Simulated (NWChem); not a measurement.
# AlH3S: single-point calculation

- system: AlH3S, multiplicity 3, SMILES [AlH2][SH]
- method: M06-L/def2-TZVP, UKS (NWChem 7.3.0)

The run did not end well. The geometry is that of the parent species in another charge or spin state. The geometry comes from this level: PBE0-D4/def2-TZVP.

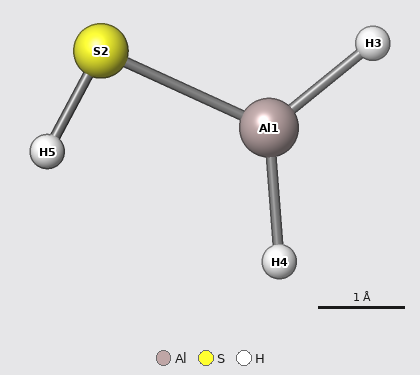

Figure 1. The input geometry (ball-and-stick view, seen on its broad side; atoms are numbered from 1 in the order of the input). Sticks mark near contacts. Bond lengths as drawn: Al–H 1.58 Å, Al–S 2.18 Å and H–S 1.34 Å.

## Input
```python
from ase import Atoms
from ase.calculators.nwchem import NWChem

mol = Atoms('AlSHHH', positions=[
    [-0.616100, -0.064200, -0.181700],
    [1.129100, -0.343100, 1.096600],
    [-1.981700, -0.650100, 0.351100],
    [-0.441100, 0.696000, -1.556400],
    [1.959700, 0.287800, 0.249000],
])

calc = NWChem(
    label='job',
    theory='dft',
    memory='2200 mb',
    basis='def2-TZVP',
    basispar='spherical bse',
    dft={'xc': 'm06-l', 'mult': '3', 'grid': 'fine', 'convergence': 'energy 1e-08', 'iterations': '100', 'mulliken': None},
    task='energy',
)
mol.calc = calc

print("Total energy (eV):", round(mol.get_potential_energy(), 6))
```

## File job.nwi
```
title "job"

permanent_dir job

scratch_dir job

start job

geometry units angstrom nocenter noautosym noautoz
  Al -6.1609999999999998e-01 -6.4199999999999993e-02 -1.8170000000000000e-01
  S  1.1291000000000000e+00 -3.4310000000000002e-01 1.0966000000000000e+00
  H  -1.9817000000000000e+00 -6.5010000000000001e-01 3.5110000000000002e-01
  H  -4.4109999999999999e-01 6.9599999999999995e-01 -1.5564000000000000e+00
  H  1.9597000000000000e+00 2.8780000000000000e-01 2.4900000000000000e-01
end

memory 2200 mb

basis spherical bse noprint
   * library def2-TZVP
end

dft
  xc m06-l
  mult 3
  grid fine
  convergence energy 1e-08
  iterations 100
  mulliken
end

task dft energy
```

Run on 1 thread of Intel Xeon (Granite Rapids), 16 GiB of memory available, shared host.

Command:
```bash
export ASE_NWCHEM_COMMAND="nwchem PREFIX.nwi > PREFIX.nwo"
python run.py
```

## Outcome

```csv
quantity,value
outcome,stopped at the time limit
basis functions,92
wall time,3.4 min
peak memory,0.077 GiB
```

The run was cut off by its time limit, so the output is incomplete.
